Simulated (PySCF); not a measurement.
# C₅H₅N: a tour of settings

Aim: see how C₅H₅N (`N#C[C@H]1[C@H]2C[C@@H]12`) answers to the choice of functional, basis, grid and SCF options, and what happens with inputs that are wrong on purpose.

Computed with PySCF 2.14.0, with density-fitted response routines of our own, on a single molecule in the gas phase. Atoms are numbered from 0 throughout.

## Step 1: The starting structure

11 atoms, charge 0, multiplicity 1; geometry from: GFN2-xTB.

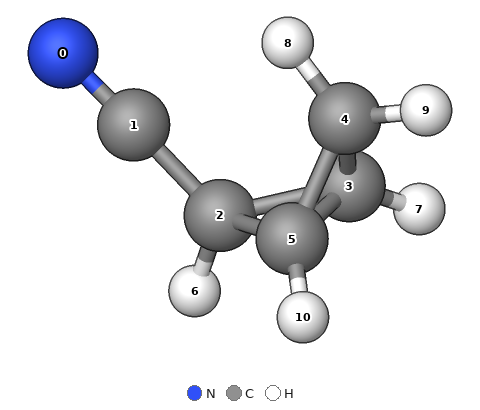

As it starts; nitrogen blue, carbon grey, hydrogen white, atoms numbered.

## Step 2: Ultraviolet spectrum: B97-D/def2-SVPD

The job: settings as JSON, then the geometry in Å.

```
{"job": {"kind": "uv", "xc": "B97-D", "basis": "def2-SVPD", "nstates": 6, "ntriplets": 2, "tda": true, "max_iter": 2, "scf": {"max_cycle": 51}}, "charge": 0, "multiplicity": 1}
N      1.871377    -0.206860     2.139024
C      1.397719    -0.336640     1.105144
C      0.827184    -0.512520    -0.190119
C     -0.663024    -0.658546    -0.361972
C     -1.038139     0.652249     0.256586
C     -0.000701     0.578046    -0.820427
H      1.466416    -1.098112    -0.847890
H     -1.235262    -1.437938    -0.816171
H     -0.735176     0.868056     1.273863
H     -2.001000     1.068467    -0.011320
H      0.116032     1.086469    -1.752681
```

With the program's defaults for keys left out, this is: TDA B97-D/def2-SVPD, vertical, gas phase, core orbitals frozen in the response.

The run is started by

```
> OMP_NUM_THREADS=1 python probes_run.py task.json out
```

This one command runs all jobs of the session in turn.

The log of the run:

```text
final grid: 93896 points
cycle   1  E = -247.7724006580  dE =  8.728e-01  |g| = 4.727e-01  |ddm| = 5.976e+00
cycle   2  E = -247.5249259439  dE =  2.475e-01  |g| = 1.118e+00  |ddm| = 2.477e+00
cycle   3  E = -247.8128622882  dE = -2.879e-01  |g| = 2.776e-01  |ddm| = 1.839e+00
cycle   4  E = -247.8316170113  dE = -1.875e-02  |g| = 4.211e-02  |ddm| = 3.732e-01
cycle   5  E = -247.8319811013  dE = -3.641e-04  |g| = 1.565e-02  |ddm| = 1.305e-01
cycle   6  E = -247.8320440440  dE = -6.294e-05  |g| = 4.824e-03  |ddm| = 5.406e-02
cycle   7  E = -247.8320501856  dE = -6.142e-06  |g| = 1.121e-03  |ddm| = 1.468e-02
cycle   8  E = -247.8320504807  dE = -2.951e-07  |g| = 2.307e-04  |ddm| = 2.267e-03
cycle   9  E = -247.8320504925  dE = -1.180e-08  |g| = 8.478e-05  |ddm| = 7.946e-04
cycle  10  E = -247.8320504941  dE = -1.671e-09  |g| = 2.757e-05  |ddm| = 2.232e-04
cycle  11  E = -247.8320504943  dE = -1.689e-10  |g| = 1.056e-05  |ddm| = 9.713e-05
converged SCF energy = -247.8320504943

Static polarisability (au): isotropic 57.235, principal 47.998 53.687 70.018

Singlet excitations
state   eV       nm        f      main configurations
  1   6.7528    183.6   0.00364   H->L+1 0.97
  2   6.8594    180.8   0.00024   H->L 0.92
  3   7.2277    171.5   0.00128   H-1->L+1 0.97
  4   7.3981    167.6   0.00081   H->L+2 0.97
  5   7.6914    161.2   0.04121   H->L+3 0.55, H-1->L 0.24, H-2->L+1 0.18
  6   7.7197    160.6   0.02439   H->L+3 0.45, H-1->L 0.26, H-2->L+1 0.26

Triplet excitations (Tamm-Dancoff, eV): 6.1679 6.2807
```

It took 19 s on 1 thread of Arm Neoverse V1, shared host; peak memory 0.48 GiB.

**What went wrong.** The SCF converged, but the response equations did not within 2 iterations. Cure: allow more iterations. Numbers from the part that failed are no properties of the molecule.

## Step 3: Indirect couplings: revPBE/aug-cc-pVDZ

The job, as its differences from that of step 2:

```diff
@@ -1,2 +1,2 @@
-{"job": {"kind": "uv", "xc": "B97-D", "basis": "def2-SVPD", "nstates": 6, "ntriplets": 2, "tda": true, "max_iter": 2, "scf": {"max_cycle": 51}}, "charge": 0, "multiplicity": 1}
+{"job": {"kind": "j", "xc": "revPBE", "basis": "aug-cc-pVDZ", "scf": {"level_shift": 0.2, "aux": "def2-universal-jkfit"}}, "charge": 0, "multiplicity": 1}
 N      1.871377    -0.206860     2.139024
```

Level: revPBE/aug-cc-pVDZ indirect spin-spin coupling, non-relativistic, gas phase.

The log of the run:

```text
final grid: 93896 points
cycle   1  E = -248.0922254542  dE =  9.531e-01  |g| = 4.895e-01  |ddm| = 1.200e+01
cycle   2  E = -247.9777059284  dE =  1.145e-01  |g| = 9.148e-01  |ddm| = 2.482e+00
cycle   3  E = -248.1355416529  dE = -1.578e-01  |g| = 2.884e-01  |ddm| = 1.308e+00
cycle   4  E = -248.1545093543  dE = -1.897e-02  |g| = 8.421e-02  |ddm| = 3.944e-01
cycle   5  E = -248.1563639064  dE = -1.855e-03  |g| = 1.284e-02  |ddm| = 1.277e-01
cycle   6  E = -248.1564213765  dE = -5.747e-05  |g| = 4.209e-03  |ddm| = 3.820e-02
cycle   7  E = -248.1564270932  dE = -5.717e-06  |g| = 1.016e-03  |ddm| = 1.606e-02
cycle   8  E = -248.1564273840  dE = -2.908e-07  |g| = 3.881e-04  |ddm| = 4.992e-03
cycle   9  E = -248.1564274288  dE = -4.475e-08  |g| = 6.606e-05  |ddm| = 1.581e-03
cycle  10  E = -248.1564274311  dE = -2.289e-09  |g| = 2.185e-05  |ddm| = 5.473e-04
cycle  11  E = -248.1564274313  dE = -2.920e-10  |g| = 8.838e-06  |ddm| = 2.168e-04
level shift removed, Fock matrix diagonalised once more
converged SCF energy = -248.1564274313

Indirect spin-spin couplings (Hz)
  i      j    bonds     total        FC       PSO       DSO        SD
  0 N    1 C    1    -11.523    -8.454     1.371    -0.017    -4.422
  0 N    2 C    2      3.333     3.060     0.253     0.062    -0.042
  0 N    3 C    3     -0.869    -1.001     0.014     0.034     0.084
  0 N    5 C    3     -0.872    -1.005     0.014     0.034     0.084
  0 N    6 H    3     -1.361    -1.372    -0.249     0.206     0.054
  0 N    8 H    5     -0.203    -0.294     0.204    -0.048    -0.064
  1 C    2 C    1    152.505   153.857    -1.654     0.303         -
  1 C    3 C    2     -0.881    -0.701    -0.197     0.017         -
  1 C    4 C    3      5.449     5.446    -0.046     0.049         -
  1 C    5 C    2     -0.885    -0.705    -0.197     0.017         -
  1 C    6 H    2      2.709     2.852    -0.089    -0.054         -
  1 C    7 H    3     -0.981    -0.905     0.244    -0.320         -
  1 C    8 H    4      0.996     0.776    -0.292     0.511         -
  1 C    9 H    4     -0.270    -0.185     0.236    -0.321         -
  1 C   10 H    3     -0.981    -0.905     0.244    -0.320         -
  2 C    3 C    1     53.712    54.203    -0.734     0.243         -
  2 C    4 C    2    -10.130    -9.852    -0.281     0.003         -
  2 C    5 C    1     53.606    54.096    -0.733     0.243         -
  2 C    6 H    1    154.356   152.850     0.430     1.076         -
  2 C    7 H    2      2.532     2.678     0.245    -0.391         -
  2 C    8 H    3      7.239     7.247    -0.035     0.027         -
  2 C    9 H    3     13.372    13.618     0.351    -0.597         -
  2 C   10 H    2      2.541     2.686     0.246    -0.391         -
  3 C    4 C    1     52.336    52.981    -0.852     0.207         -
  3 C    5 C    1     -6.040    -5.456    -0.790     0.206         -
  3 C    6 H    2     -2.331    -2.237     0.136    -0.231         -
  3 C    7 H    1    218.556   217.754    -0.195     0.997         -
  3 C    8 H    2     -1.952    -2.024     0.364    -0.293         -
  3 C    9 H    2     -2.474    -2.334     0.135    -0.274         -
  3 C   10 H    2     -3.709    -3.562     0.424    -0.571         -
  4 C    5 C    1     52.262    52.906    -0.851     0.207         -
  4 C    6 H    3      9.099     9.375     0.358    -0.634         -
  4 C    7 H    2      2.517     2.718     0.304    -0.504         -
  4 C    8 H    1    166.996   165.835     0.239     0.922         -
  4 C    9 H    1    137.205   135.822     0.545     0.838         -
  4 C   10 H    2      2.518     2.719     0.304    -0.504         -
  5 C    6 H    2     -2.349    -2.255     0.135    -0.230         -
  5 C    7 H    2     -3.701    -3.554     0.424    -0.571         -
  5 C    8 H    2     -1.963    -2.035     0.364    -0.292         -
  5 C    9 H    2     -2.472    -2.333     0.135    -0.274         -
  5 C   10 H    1    218.427   217.624    -0.194     0.997         -
  6 H    7 H    3      1.453     1.668     0.625    -0.841         -
  6 H    8 H    4     -0.912    -0.258     1.508    -2.162         -
  6 H    9 H    4      3.015     3.620     1.667    -2.272         -
  6 H   10 H    3      1.453     1.669     0.624    -0.840         -
  7 H    8 H    3     -1.511    -0.780     1.792    -2.523         -
  7 H    9 H    3      1.521     1.801     0.763    -1.042         -
  7 H   10 H    3      4.643     5.201     1.218    -1.775         -
  8 H    9 H    2     -2.229    -1.625     2.201    -2.805         -
  8 H   10 H    3     -1.511    -0.780     1.792    -2.522         -
  9 H   10 H    3      1.522     1.801     0.762    -1.041         -
```

It took 21 s on 1 thread of Arm Neoverse V1, shared host; peak memory 0.51 GiB.

The basis is not made for couplings: without tight functions at the nuclei these values are rough.

Couplings of 1 Hz or more, nine at most for each number of bonds, with means over like pairs (isotopes 13C, 1H, 15N):

```tsv
pair	bonds	J (Hz)	Fermi contact (Hz)	dihedral (°)
C3–H7	1	218.5	217.7	–
C4–H8	1	167.0	165.8	–
C2–H6	1	154.4	152.8	–
C1–C2	1	152.5	153.9	–
C4–H9	1	137.2	135.8	–
C2–C3	1	53.7	54.1	–
C3–C4	1	52.3	52.9	–
N0–C1	1	-11.5	-8.5	–
C3–C5	1	-6.0	-5.5	–
C2–C4	2	-10.1	-9.9	–
C3–H10	2	-3.7	-3.6	–
N0–C2	2	3.3	3.1	–
C1–H6	2	2.7	2.9	–
C2–H7	2	2.5	2.7	–
C4–H7	2	2.5	2.7	–
C3–H9	2	-2.5	-2.3	–
C3–H6	2	-2.3	-2.2	–
H8–H9	2	-2.2	-1.6	–
C2–H9	3	13.4	13.6	–
C4–H6	3	9.1	9.4	–
C2–H8	3	7.2	7.2	–
C1–C4	3	5.4	5.4	–
H7–H10	3	4.6	5.2	0
H7–H9	3	1.5	1.8	-20
H7–H8	3	-1.5	-0.8	124
H6–H7	3	1.5	1.7	20
N0–H6	3	-1.4	-1.4	–
H6–H9	4	3.0	3.6	–
```

The spin-dipole term was solved for some atoms only; pairs without it lack that part.

Quadrupole couplings from the field gradients of the same density:

```tsv
atom	isotope	eQq/h (MHz)	η
N0	14N	-3.519	0.15
```

## Step 4: Shielding tensors: PBE0/pcSseg-1

The job, as its differences from that of step 3:

```diff
@@ -1,2 +1,2 @@
-{"job": {"kind": "j", "xc": "revPBE", "basis": "aug-cc-pVDZ", "scf": {"level_shift": 0.2, "aux": "def2-universal-jkfit"}}, "charge": 0, "multiplicity": 1}
+{"job": {"kind": "nmr", "xc": "PBE0", "basis": "pcSseg-1", "pop": true, "grid": 4, "scf": {"guess": "sap"}}, "charge": 0, "multiplicity": 1}
 N      1.871377    -0.206860     2.139024
```

Method: GIAO PBE0/pcSseg-1 NMR shielding, non-relativistic, gas phase.

The log of the run:

```text
final grid: 249456 points
cycle   1  E = -189.9413363499  dE =  5.083e+01  |g| = 1.090e+01  |ddm| = 8.077e+01
cycle   2  E = -184.3134745603  dE =  5.628e+00  |g| = 1.250e+01  |ddm| = 8.138e+01
cycle   3  E = -237.4760081621  dE = -5.316e+01  |g| = 4.945e+00  |ddm| = 1.179e+01
cycle   4  E = -238.4720425450  dE = -9.960e-01  |g| = 5.954e+00  |ddm| = 1.058e+01
cycle   5  E = -244.9126234618  dE = -6.441e+00  |g| = 3.393e+00  |ddm| = 4.964e+00
cycle   6  E = -247.0222345613  dE = -2.110e+00  |g| = 1.784e+00  |ddm| = 2.964e+00
cycle   7  E = -247.7697798999  dE = -7.475e-01  |g| = 6.575e-01  |ddm| = 1.681e+00
cycle   8  E = -247.8237082446  dE = -5.393e-02  |g| = 4.471e-01  |ddm| = 7.433e-01
cycle   9  E = -247.8654489332  dE = -4.174e-02  |g| = 6.512e-02  |ddm| = 3.606e-01
cycle  10  E = -247.8663866110  dE = -9.377e-04  |g| = 1.557e-02  |ddm| = 7.075e-02
cycle  11  E = -247.8664304698  dE = -4.386e-05  |g| = 6.755e-03  |ddm| = 1.962e-02
cycle  12  E = -247.8664406569  dE = -1.019e-05  |g| = 1.456e-03  |ddm| = 6.987e-03
cycle  13  E = -247.8664411176  dE = -4.607e-07  |g| = 4.696e-04  |ddm| = 2.003e-03
cycle  14  E = -247.8664411648  dE = -4.714e-08  |g| = 1.252e-04  |ddm| = 5.796e-04
cycle  15  E = -247.8664411684  dE = -3.613e-09  |g| = 2.593e-05  |ddm| = 1.570e-04
cycle  16  E = -247.8664411685  dE = -1.463e-10  |g| = 1.045e-05  |ddm| = 2.862e-05
converged SCF energy = -247.8664411685

GIAO shielding tensors (ppm)
atom      isotropic    diamagn.    paramagn.     s11        s22        s33       span
  0 N      -30.778     339.937    -370.715   -221.978   -188.610    318.253    540.231
  1 C       63.682     258.736    -195.054    -57.643    -42.869    291.559    349.203
  2 C      160.609     251.876     -91.267    144.497    152.704    184.626     40.129
  3 C      179.406     249.854     -70.448    141.616    190.909    205.694     64.078
  4 C      159.970     250.776     -90.806    137.561    155.984    186.364     48.804
  5 C      179.444     249.871     -70.427    141.596    190.983    205.753     64.157
  6 H       29.619      28.882       0.738     22.511     27.259     39.088     16.578
  7 H       29.401      31.035      -1.634     23.051     26.206     38.945     15.894
  8 H       30.443      30.387       0.056     23.901     29.348     38.080     14.179
  9 H       30.382      29.538       0.844     24.972     25.820     40.354     15.382
 10 H       29.405      31.038      -1.633     23.055     26.206     38.955     15.901
```

It took 30 s on 1 thread of Arm Neoverse V1, shared host; peak memory 0.59 GiB.

The references, computed at this level on geometries of the same kind, shield at (ppm): 1H TMS 31.72, 13C TMS 186.9, 15N NH3 267.7. Their shielding less the atom's gives the shift. The references are single molecules in the gas phase, so shifts against H2O, NH3, PH3, H3PO4 or CFCl3 are not on the usual liquid scales and can be off by tens of ppm. Atoms listed in one row are averaged.

```tsv
atoms	environment	σ (ppm)	δ (ppm)	δ scaled to CDCl3
C1	nitrile carbon	63.7	123.2	118.4
C4	three-membered-ring carbon	160.0	27.0	24.4
C2	three-membered-ring carbon	160.6	26.3	23.8
C3, C5	three-membered-ring carbon	179.4	7.5	5.4
H7, H10	hydrogen on a three-membered-ring carbon	29.40	2.31	2.29
H6	hydrogen on a three-membered-ring carbon	29.62	2.10	2.08
H9	hydrogen on a three-membered-ring carbon	30.38	1.33	1.36
H8	hydrogen on a three-membered-ring carbon	30.44	1.27	1.31
N0	nitrile nitrogen	-30.8	298.5	–
```

The scaled column applies a straight-line fit of computed shieldings to shifts measured in CDCl3 (root-mean-square error 0.16 ppm for H, 1.9 ppm for C).

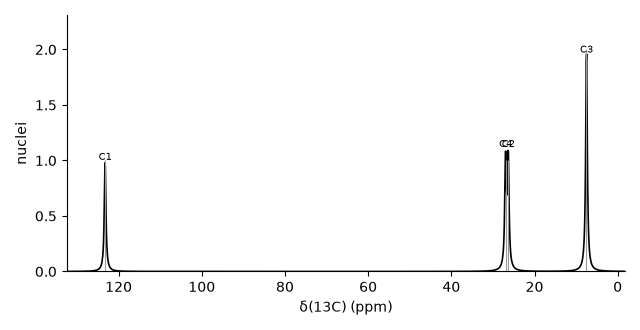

13C lines at the computed shifts, without couplings. Lines are broadened to a width of 0.46 ppm (Lorentzian).

Charges from the same density, by scheme (e):

```tsv
atoms	Mulliken	IAO	Hirshfeld	ESP fit
N0	-0.26	-0.25	-0.23	-0.50
C1	0.16	0.13	0.08	0.51
C2	-0.25	-0.17	-0.01	-0.44
C3, C5	-0.08	-0.13	-0.04	-0.02
C4	-0.16	-0.27	-0.07	-0.43
```

IAO charges:

```tsv
atom	value (e)
N0	-0.25
C1	0.13
C2	-0.17
C3	-0.13
C4	-0.27
C5	-0.13
H6	0.18
H7	0.17
H8	0.15
H9	0.15
H10	0.17
```

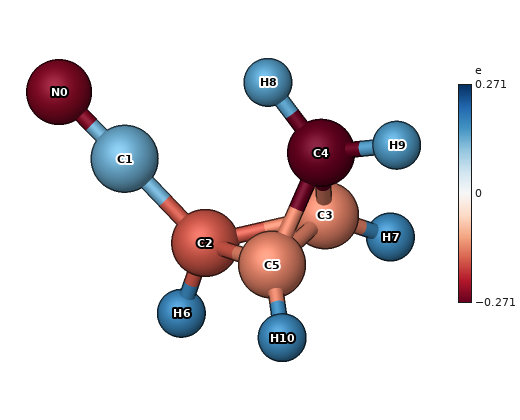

IAO charges, as colours on the atoms.

Mayer bond orders: N0–C1 3.04, C1–C2 0.97, C2–C3 0.95, C3–C4 0.97, C4–C5 0.97, C5–C2 0.95, C5–C3 0.79.

Ring of atoms C2, C3, C5: NICS(0) -47.5, NICS(1) -11.6, NICS(1)zz -21.7 ppm (means of both faces; NICS(1) differs between them: -14.8 and -8.4).

In rings of three or four atoms NICS is ruled by the nearby σ bonds, so it says little on aromaticity.

Ring of atoms C3, C4, C5: NICS(0) -46.7, NICS(1) -11.4, NICS(1)zz -24.7 ppm (means of both faces; NICS(1) differs between them: -15.2 and -7.7).

In rings of three or four atoms NICS is ruled by the nearby σ bonds, so it says little on aromaticity.

The fields below are evaluated on a grid from the run's orbitals.

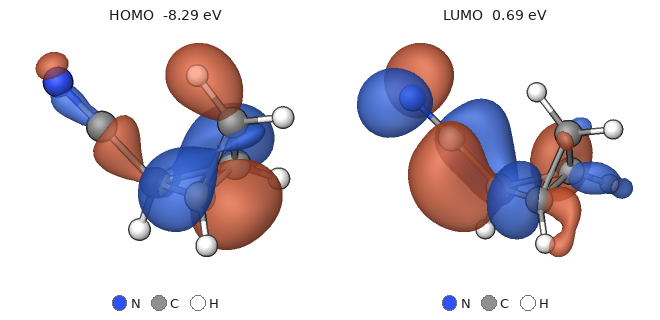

Frontier orbitals at PBE0/pcSseg-1; each surface holds 70 % of the orbital's density, blue and red mark the sign.

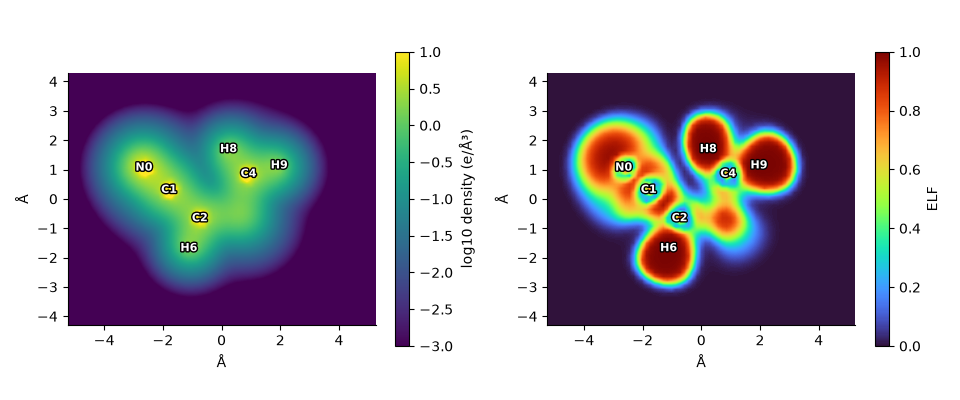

Density (left) and ELF (right) in a plane through or near 7 of the atoms.

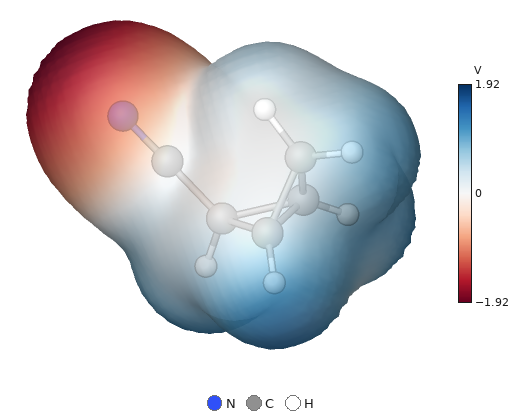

The potential that a unit positive charge feels on the 0.002 e/bohr³ surface, from -1.92 V near N0 to 1.39 V near H7.

(Part 1 of 2 ends here.)
